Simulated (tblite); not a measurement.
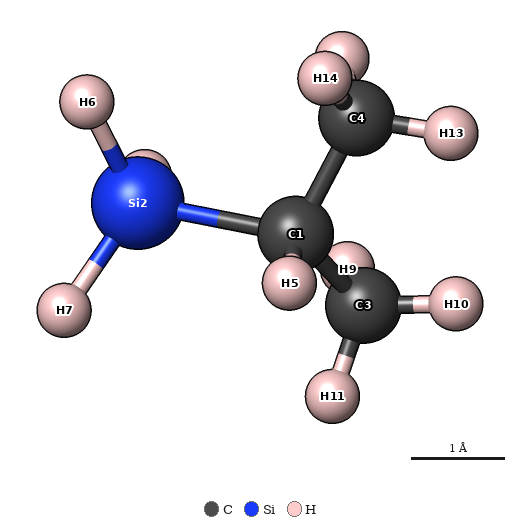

The structure as given in the input (ball-and-stick view, seen at a tilt; atoms are numbered from 1 in the order of the input).

C$_{3}$H$_{10}$Si: geometry relaxation

C$_{3}$H$_{10}$Si, SMILES CC(C)[SiH3], computed with GFN2-xTB geometry optimisation, gas phase (tblite 0.8.0).

The input
```
{"job": {"kind": "relax", "xc": "GFN2-xTB", "basis": "xTB"}, "charge": 0, "multiplicity": 1}
C      0.855139    -1.370656     0.787445
Si    -0.816028    -2.139828     0.568116
C      1.627036    -1.517267    -0.428335
C      0.689782     0.025903     1.125626
H      1.348583    -1.848473     1.597041
H     -1.710009    -1.620607     1.527667
H     -0.694219    -3.552988     0.725761
H     -1.278967    -1.844147    -0.733223
H      1.017667    -1.292576    -1.246310
H      2.444457    -0.894776    -0.397884
H      1.954133    -2.504322    -0.506900
H     -0.018485     0.452609     0.474377
H      1.596058     0.517567     0.988155
H      0.392657     0.141714     2.100592
```

The first line tells a small driver script what to run in tblite; the rest is the geometry in Å.

Launch command:
```bash
OMP_NUM_THREADS=1 python <driver script> task.json out
```

Log
```
step      E/eV     max force
  0    -359.58333    2.548
  1    -359.99179    1.201
  2    -360.20721    0.627
  3    -360.25247    0.459
  4    -360.28546    0.388
  5    -360.31151    0.311
  6    -360.32745    0.298
  7    -360.33771    0.263
  8    -360.34564    0.192
  9    -360.35210    0.207
 10    -360.35769    0.242
 11    -360.36197    0.161
 12    -360.36511    0.132
 13    -360.36784    0.111
 14    -360.37078    0.192
 15    -360.37389    0.204
 16    -360.37654    0.127
 17    -360.37829    0.095
 18    -360.37947    0.077
 19    -360.38071    0.091
 20    -360.38270    0.172
 21    -360.38577    0.232
 22    -360.38953    0.205
 23    -360.39301    0.158
 24    -360.39580    0.120
 25    -360.39810    0.161
 26    -360.40027    0.155
 27    -360.40190    0.093
 28    -360.40298    0.096
 29    -360.40408    0.124
 30    -360.40558    0.185
 31    -360.40727    0.171
 32    -360.40850    0.080
 33    -360.40917    0.079
 34    -360.40968    0.078
 35    -360.41036    0.108
 36    -360.41106    0.087
 37    -360.41151    0.051
 38    -360.41174    0.047
 39    -360.41195    0.061
 40    -360.41219    0.056
 41    -360.41252    0.039
 42    -360.41269    0.040
 43    -360.41300    0.052
 44    -360.41334    0.066
 45    -360.41365    0.048
 46    -360.41379    0.020
 47    -360.41384    0.021
 48    -360.41389    0.022
 49    -360.41396    0.026
 50    -360.41405    0.025
 51    -360.41417    0.027
 52    -360.41435    0.037
 53    -360.41467    0.043
 54    -360.41515    0.062
 55    -360.41566    0.058
 56    -360.41599    0.043
 57    -360.41617    0.034
 58    -360.41639    0.036
 59    -360.41668    0.038
 60    -360.41700    0.039
 61    -360.41724    0.038
 62    -360.41740    0.036
 63    -360.41758    0.037
 64    -360.41780    0.038
 65    -360.41805    0.045
 66    -360.41829    0.042
 67    -360.41850    0.028
 68    -360.41870    0.032
 69    -360.41891    0.032
 70    -360.41914    0.036
 71    -360.41934    0.042
 72    -360.41949    0.037
 73    -360.41960    0.025
 74    -360.41967    0.018
 75    -360.41971    0.014
 76    -360.41974    0.011
 77    -360.41975    0.008
 78    -360.41976    0.005
```

Trajectory as extended XYZ (Å, eV, eV/Å), 16 of the 27 frames kept, from step=0 to step=78
```
14
Properties=species:S:1:pos:R:3:forces:R:3 step=0 energy=-359.58333
C     0.8551   -1.3707    0.7874   -1.0190  -1.5250   1.1980
Si   -0.8160   -2.1398    0.5681   -0.2930  -0.8180   0.2030
C     1.6270   -1.5173   -0.4283    0.0050  -0.7690  -0.6690
C     0.6898    0.0259    1.1256   -0.2080   1.0360  -0.6470
H     1.3486   -1.8485    1.5970    0.7780  -0.6200   0.9080
H    -1.7100   -1.6206    1.5277   -0.7950   0.4230   0.8380
H    -0.6942   -3.5530    0.7258    0.0170  -0.8360   0.0580
H    -1.2790   -1.8441   -0.7332   -0.4490   0.2780  -1.0850
H     1.0177   -1.2926   -1.2463   -0.6310   0.4780  -1.5900
H     2.4445   -0.8948   -0.3979    2.0850   1.4480  -0.2210
H     1.9541   -2.5043   -0.5069    0.6500  -1.7250  -0.4570
H    -0.0185    0.4526    0.4744   -0.9550   0.9350  -0.7530
H     1.5961    0.5176    0.9882    1.7060   1.2310  -0.1170
H     0.3927    0.1417    2.1006   -0.8900   0.4620   2.3350
14
Properties=species:S:1:pos:R:3:forces:R:3 step=6 energy=-360.32745
C     0.8480   -1.4018    0.8253   -0.1710  -0.0830  -0.0440
Si   -0.8823   -2.1993    0.5828    0.2240   0.0120   0.0850
C     1.6604   -1.5535   -0.4588   -0.0390   0.0000   0.0590
C     0.6856    0.0823    1.1456    0.0020  -0.0920  -0.0340
H     1.4000   -1.8829    1.6484   -0.1020   0.1360  -0.1820
H    -1.7837   -1.6063    1.5860    0.0270  -0.1990  -0.1330
H    -0.7141   -3.6563    0.7289   -0.1700   0.1760  -0.0340
H    -1.3203   -1.8357   -0.7833   -0.0410  -0.1190   0.2700
H     1.0545   -1.2799   -1.3189    0.0450  -0.0080  -0.0820
H     2.5185   -0.8868   -0.4418    0.1910  -0.0750   0.0020
H     2.0031   -2.5772   -0.5835    0.0100   0.0030  -0.0550
H    -0.0408    0.5330    0.4718    0.0250   0.0790   0.0250
H     1.6337    0.5993    1.0111    0.0220   0.0940   0.1290
H     0.3453    0.2173    2.1686   -0.0230   0.0750  -0.0050
14
Properties=species:S:1:pos:R:3:forces:R:3 step=9 energy=-360.35210
C     0.8402   -1.4005    0.8167    0.1350   0.1460  -0.0580
Si   -0.8705   -2.2045    0.5945   -0.0480  -0.0020   0.0000
C     1.6644   -1.5565   -0.4589    0.0770   0.0220  -0.1580
C     0.6858    0.0818    1.1477   -0.0260   0.1790  -0.0100
H     1.3938   -1.8707    1.6325    0.0310  -0.0290   0.0600
H    -1.7923   -1.6317    1.5781   -0.0140  -0.1060   0.0190
H    -0.7402   -3.6553    0.7255   -0.0650  -0.0160   0.0120
H    -1.3325   -1.8510   -0.7535   -0.0650  -0.0500   0.0480
H     1.0770   -1.2819   -1.3303   -0.0410   0.0580  -0.0800
H     2.5398   -0.9087   -0.4486    0.0770  -0.0160   0.1040
H     2.0085   -2.5773   -0.6036   -0.0590  -0.0730   0.0770
H    -0.0320    0.5528    0.4823   -0.0490   0.0440  -0.1120
H     1.6279    0.6165    1.0344    0.0870  -0.0490   0.0410
H     0.3379    0.2392    2.1651   -0.0410  -0.1080   0.0550
14
Properties=species:S:1:pos:R:3:forces:R:3 step=15 energy=-360.37389
C     0.8527   -1.3722    0.7964   -0.1620  -0.1210   0.0200
Si   -0.8611   -2.2067    0.6041   -0.1000  -0.0540  -0.0190
C     1.6803   -1.5495   -0.4769   -0.0340  -0.0140   0.0450
C     0.6864    0.1080    1.1418    0.0050  -0.0620  -0.0310
H     1.3998   -1.8488    1.6186    0.0240   0.0540  -0.0270
H    -1.8093   -1.6857    1.5969    0.1000  -0.0350   0.0020
H    -0.7768   -3.6683    0.7308    0.0640   0.1110   0.0060
H    -1.3742   -1.8764   -0.7319    0.0040  -0.0050   0.0380
H     1.1089   -1.2604   -1.3567    0.0420   0.0650   0.0020
H     2.5803   -0.9389   -0.4361    0.0560   0.0150  -0.0100
H     1.9831   -2.5871   -0.5985   -0.0350  -0.0250  -0.0080
H    -0.0194    0.5888    0.4663    0.0660   0.0240  -0.0180
H     1.6411    0.6268    1.0694    0.0160   0.0390   0.0090
H     0.3161    0.2224    2.1581   -0.0450   0.0080  -0.0090
14
Properties=species:S:1:pos:R:3:forces:R:3 step=21 energy=-360.38577
C     0.8355   -1.3712    0.7833    0.0440   0.0510   0.0130
Si   -0.8785   -2.2133    0.6005    0.2170   0.0670   0.0480
C     1.6815   -1.5517   -0.4802   -0.0340   0.0400   0.0520
C     0.6813    0.1111    1.1336    0.0120  -0.0100  -0.0340
H     1.3987   -1.8288    1.6068   -0.0950  -0.0450  -0.0220
H    -1.7840   -1.7217    1.6332   -0.0530   0.0510   0.0760
H    -0.7535   -3.6602    0.7383    0.0500  -0.1080  -0.0190
H    -1.4082   -1.8873   -0.7210   -0.0550   0.0270  -0.0610
H     1.1459   -1.2135   -1.3662   -0.0030  -0.0370   0.0310
H     2.6030   -0.9705   -0.4135   -0.0080  -0.0680   0.0370
H     1.9467   -2.6014   -0.6071   -0.0420   0.0810  -0.0660
H     0.0171    0.6195    0.4369   -0.0170  -0.0330  -0.0090
H     1.6448    0.6213    1.0976    0.0080  -0.0420   0.0420
H     0.2775    0.2199    2.1400   -0.0240   0.0250  -0.0880
14
Properties=species:S:1:pos:R:3:forces:R:3 step=27 energy=-360.40190
C     0.8196   -1.3558    0.7668    0.0480  -0.0070   0.0090
Si   -0.8728   -2.2192    0.6101   -0.0600  -0.0290   0.0010
C     1.6803   -1.5456   -0.4797    0.0280  -0.0240  -0.0330
C     0.6760    0.1248    1.1108   -0.0030   0.0060   0.0260
H     1.3589   -1.8260    1.5961    0.0300  -0.0040   0.0590
H    -1.7362   -1.7640    1.7038   -0.0120  -0.0020  -0.0410
H    -0.6792   -3.6665    0.7333   -0.0070   0.0000  -0.0510
H    -1.4742   -1.8978   -0.6891    0.0050  -0.0030   0.0680
H     1.1991   -1.1395   -1.3670   -0.0300   0.0800   0.0380
H     2.6445   -1.0522   -0.3557   -0.0070   0.0220  -0.0270
H     1.8679   -2.6012   -0.6626   -0.0140  -0.0490   0.0200
H     0.0765    0.6543    0.3724    0.0600  -0.0370  -0.0590
H     1.6567    0.5979    1.1657   -0.0260   0.0370  -0.0240
H     0.1908    0.2429    2.0773   -0.0120   0.0090   0.0160
14
Properties=species:S:1:pos:R:3:forces:R:3 step=30 energy=-360.40558
C     0.8213   -1.3577    0.7703    0.0120  -0.0100   0.0280
Si   -0.8775   -2.2263    0.6146    0.1720   0.0590   0.0300
C     1.6823   -1.5451   -0.4792   -0.0460  -0.0170   0.0350
C     0.6781    0.1264    1.1076   -0.0190  -0.0420  -0.0160
H     1.3545   -1.8298    1.6058    0.0220   0.0370  -0.0210
H    -1.7304   -1.7667    1.7092   -0.0560  -0.0120   0.0230
H    -0.6628   -3.6700    0.7201   -0.0300  -0.0320  -0.0290
H    -1.4850   -1.8974   -0.6724   -0.0420   0.0170  -0.0440
H     1.2007   -1.1161   -1.3566   -0.0020   0.0380   0.0450
H     2.6528   -1.0632   -0.3515   -0.0350  -0.0230  -0.0230
H     1.8485   -2.6028   -0.6733    0.0160  -0.0030   0.0010
H     0.0954    0.6488    0.3504    0.0460  -0.0270  -0.0300
H     1.6577    0.6020    1.1744   -0.0460  -0.0070  -0.0030
H     0.1721    0.2500    2.0629    0.0080   0.0210   0.0050
14
Properties=species:S:1:pos:R:3:forces:R:3 step=36 energy=-360.41106
C     0.8277   -1.3578    0.7823    0.0290   0.0030  -0.0170
Si   -0.8631   -2.2281    0.6249   -0.0820  -0.0300  -0.0010
C     1.6779   -1.5454   -0.4711    0.0290  -0.0040  -0.0380
C     0.6775    0.1279    1.0974    0.0030   0.0080   0.0150
H     1.3672   -1.8204    1.6165    0.0220   0.0110   0.0290
H    -1.7285   -1.7924    1.7245    0.0180  -0.0300   0.0020
H    -0.6509   -3.6768    0.6921   -0.0110   0.0130  -0.0070
H    -1.5120   -1.8946   -0.6465    0.0450   0.0260   0.0110
H     1.2074   -1.0718   -1.3303   -0.0300  -0.0010  -0.0080
H     2.6638   -1.0990   -0.3438    0.0130   0.0210   0.0270
H     1.8156   -2.6002   -0.6971   -0.0190  -0.0300  -0.0010
H     0.1345    0.6387    0.3041    0.0000  -0.0080   0.0070
H     1.6535    0.6026    1.1983    0.0090  -0.0010  -0.0130
H     0.1370    0.2694    2.0307   -0.0260   0.0220  -0.0060
14
Properties=species:S:1:pos:R:3:forces:R:3 step=42 energy=-360.41269
C     0.8325   -1.3614    0.7881   -0.0130   0.0120   0.0140
Si   -0.8624   -2.2292    0.6281   -0.0110  -0.0100   0.0020
C     1.6775   -1.5468   -0.4703   -0.0150  -0.0030   0.0120
C     0.6782    0.1257    1.0961   -0.0110   0.0250  -0.0080
H     1.3788   -1.8136    1.6241   -0.0080  -0.0210   0.0030
H    -1.7296   -1.8055    1.7303    0.0140  -0.0180   0.0030
H    -0.6571   -3.6786    0.6809   -0.0040  -0.0010  -0.0060
H    -1.4980   -1.8781   -0.6453    0.0280   0.0220   0.0170
H     1.1960   -1.0701   -1.3225    0.0230  -0.0030  -0.0030
H     2.6632   -1.0984   -0.3405   -0.0180  -0.0140  -0.0240
H     1.8087   -2.6023   -0.7011    0.0110   0.0080   0.0090
H     0.1383    0.6284    0.2967   -0.0050   0.0160  -0.0310
H     1.6538    0.6019    1.1955   -0.0020   0.0030   0.0050
H     0.1281    0.2802    2.0221    0.0110  -0.0170   0.0080
14
Properties=species:S:1:pos:R:3:forces:R:3 step=48 energy=-360.41389
C     0.8315   -1.3596    0.7916   -0.0030  -0.0050   0.0010
Si   -0.8607   -2.2332    0.6343    0.0160   0.0100  -0.0050
C     1.6740   -1.5488   -0.4683    0.0010  -0.0020   0.0060
C     0.6756    0.1297    1.0906    0.0020  -0.0070  -0.0020
H     1.3782   -1.8107    1.6283   -0.0020   0.0080  -0.0040
H    -1.7239   -1.8298    1.7457    0.0010  -0.0030   0.0080
H    -0.6607   -3.6837    0.6683    0.0080   0.0010  -0.0130
H    -1.4815   -1.8542   -0.6364   -0.0190   0.0110  -0.0020
H     1.1988   -1.0650   -1.3199   -0.0050  -0.0150   0.0000
H     2.6626   -1.1080   -0.3409    0.0060  -0.0050  -0.0010
H     1.7987   -2.6042   -0.7019    0.0050   0.0010   0.0080
H     0.1473    0.6295    0.2804   -0.0050  -0.0010   0.0080
H     1.6511    0.6039    1.1995   -0.0040   0.0050   0.0010
H     0.1167    0.2862    2.0110    0.0000   0.0030  -0.0060
14
Properties=species:S:1:pos:R:3:forces:R:3 step=51 energy=-360.41417
C     0.8316   -1.3588    0.7906   -0.0080   0.0100   0.0120
Si   -0.8600   -2.2332    0.6347    0.0070   0.0050  -0.0040
C     1.6748   -1.5499   -0.4683   -0.0050  -0.0130   0.0230
C     0.6744    0.1305    1.0876    0.0020   0.0110   0.0050
H     1.3767   -1.8077    1.6296    0.0030   0.0040  -0.0090
H    -1.7188   -1.8408    1.7542    0.0060  -0.0020  -0.0010
H    -0.6559   -3.6838    0.6595    0.0040   0.0070  -0.0170
H    -1.4875   -1.8451   -0.6305   -0.0150   0.0050   0.0070
H     1.2008   -1.0637   -1.3194    0.0130  -0.0170   0.0020
H     2.6666   -1.1171   -0.3391    0.0000   0.0190  -0.0060
H     1.7946   -2.6057   -0.7004    0.0010  -0.0180  -0.0090
H     0.1522    0.6320    0.2752   -0.0120  -0.0060  -0.0100
H     1.6478    0.6058    1.2048    0.0250   0.0030  -0.0090
H     0.1105    0.2897    2.0036   -0.0200  -0.0090   0.0160
14
Properties=species:S:1:pos:R:3:forces:R:3 step=57 energy=-360.41617
C     0.8358   -1.3532    0.7973   -0.0020  -0.0120  -0.0030
Si   -0.8554   -2.2243    0.6291    0.0010   0.0030   0.0180
C     1.6789   -1.5670   -0.4580    0.0030   0.0060  -0.0050
C     0.6692    0.1379    1.0820   -0.0010  -0.0090  -0.0040
H     1.3769   -1.7951    1.6419    0.0010   0.0050   0.0050
H    -1.6950   -1.8868    1.7792   -0.0110   0.0030   0.0180
H    -0.6429   -3.6728    0.5876   -0.0070   0.0000  -0.0280
H    -1.5066   -1.7715   -0.6028   -0.0040  -0.0160   0.0100
H     1.1929   -1.1102   -1.3183    0.0240  -0.0070  -0.0170
H     2.6680   -1.1209   -0.3516   -0.0210   0.0150   0.0220
H     1.8076   -2.6286   -0.6629    0.0000   0.0200   0.0030
H     0.1402    0.6264    0.2651    0.0090   0.0000   0.0080
H     1.6380    0.6252    1.1965   -0.0090  -0.0200  -0.0090
H     0.1001    0.2932    1.9970    0.0170   0.0110  -0.0190
14
Properties=species:S:1:pos:R:3:forces:R:3 step=63 energy=-360.41758
C     0.8342   -1.3497    0.7995    0.0050   0.0080  -0.0150
Si   -0.8548   -2.2213    0.6369   -0.0330  -0.0170  -0.0080
C     1.6813   -1.5757   -0.4510    0.0080   0.0010  -0.0080
C     0.6651    0.1427    1.0703    0.0020   0.0110   0.0000
H     1.3761   -1.7795    1.6500   -0.0090  -0.0160  -0.0040
H    -1.6744   -1.9356    1.8160    0.0070  -0.0060   0.0070
H    -0.6328   -3.6633    0.5159   -0.0110  -0.0140   0.0030
H    -1.5350   -1.7285   -0.5632   -0.0100   0.0030   0.0030
H     1.2083   -1.1292   -1.3241   -0.0100   0.0170   0.0220
H     2.6702   -1.1314   -0.3392    0.0010   0.0090   0.0090
H     1.8051   -2.6392   -0.6450    0.0290  -0.0040   0.0080
H     0.1503    0.6277    0.2433    0.0050   0.0020  -0.0180
H     1.6322    0.6280    1.1988    0.0180   0.0010  -0.0160
H     0.0819    0.3070    1.9738   -0.0010   0.0060   0.0160
14
Properties=species:S:1:pos:R:3:forces:R:3 step=69 energy=-360.41891
C     0.8282   -1.3501    0.7960   -0.0090  -0.0110   0.0260
Si   -0.8638   -2.2228    0.6365    0.0220   0.0090  -0.0140
C     1.6871   -1.5779   -0.4456   -0.0090   0.0090   0.0190
C     0.6658    0.1447    1.0644    0.0030  -0.0190  -0.0140
H     1.3661   -1.7817    1.6481   -0.0120  -0.0050   0.0230
H    -1.6644   -1.9545    1.8341    0.0170  -0.0210  -0.0170
H    -0.6423   -3.6629    0.4786   -0.0150   0.0160   0.0220
H    -1.5589   -1.7089   -0.5461   -0.0120   0.0070   0.0050
H     1.2107   -1.1484   -1.3243   -0.0010   0.0020  -0.0190
H     2.6651   -1.1122   -0.3288    0.0160   0.0150  -0.0060
H     1.8370   -2.6409   -0.6224   -0.0020   0.0000  -0.0120
H     0.1458    0.6279    0.2392   -0.0010   0.0000   0.0010
H     1.6377    0.6255    1.1780   -0.0050  -0.0050   0.0010
H     0.0935    0.3146    1.9745    0.0090   0.0040  -0.0150
14
Properties=species:S:1:pos:R:3:forces:R:3 step=72 energy=-360.41949
C     0.8264   -1.3505    0.7989    0.0190   0.0000  -0.0070
Si   -0.8637   -2.2226    0.6358   -0.0320  -0.0140  -0.0130
C     1.6911   -1.5804   -0.4383   -0.0030   0.0050  -0.0230
C     0.6654    0.1462    1.0561   -0.0030   0.0020   0.0020
H     1.3599   -1.7787    1.6549   -0.0050  -0.0020   0.0320
H    -1.6496   -1.9892    1.8509    0.0160  -0.0060  -0.0220
H    -0.6484   -3.6610    0.4494   -0.0040   0.0320   0.0100
H    -1.5783   -1.6827   -0.5253    0.0100  -0.0060   0.0260
H     1.2152   -1.1549   -1.3195    0.0010   0.0090  -0.0170
H     2.6681   -1.1103   -0.3227   -0.0110  -0.0040   0.0050
H     1.8439   -2.6431   -0.6164    0.0030   0.0060   0.0130
H     0.1523    0.6271    0.2254    0.0010  -0.0110  -0.0150
H     1.6378    0.6245    1.1732    0.0060   0.0010  -0.0010
H     0.0876    0.3277    1.9598   -0.0010  -0.0130   0.0100
14
Properties=species:S:1:pos:R:3:forces:R:3 step=78 energy=-360.41976
C     0.8265   -1.3503    0.7992   -0.0030   0.0000   0.0010
Si   -0.8648   -2.2214    0.6346   -0.0030   0.0000   0.0010
C     1.6926   -1.5818   -0.4368    0.0000   0.0000   0.0030
C     0.6652    0.1468    1.0530   -0.0010  -0.0030  -0.0020
H     1.3554   -1.7766    1.6600    0.0020  -0.0010  -0.0040
H    -1.6416   -2.0033    1.8566    0.0000   0.0020   0.0000
H    -0.6497   -3.6562    0.4336    0.0000   0.0030   0.0010
H    -1.5877   -1.6691   -0.5135    0.0010   0.0020   0.0020
H     1.2172   -1.1618   -1.3214    0.0000   0.0010   0.0000
H     2.6671   -1.1077   -0.3206    0.0040   0.0020   0.0000
H     1.8501   -2.6446   -0.6076    0.0020  -0.0020  -0.0020
H     0.1528    0.6240    0.2195    0.0000  -0.0020   0.0000
H     1.6378    0.6253    1.1689   -0.0030   0.0010   0.0020
H     0.0871    0.3287    1.9567    0.0010  -0.0020  -0.0020
```

Key numbers

```json
{"quantity": "outcome", "value": "converged"}
{"quantity": "total energy", "value": "−360.4198 eV"}
{"quantity": "hardware", "value": "1 CPU thread, shared host"}
{"quantity": "wall time", "value": "0.79 s"}
{"quantity": "peak memory", "value": "0.18 GiB"}
```

Hardware: one thread of Arm Neoverse V2. The machine was shared with other jobs.
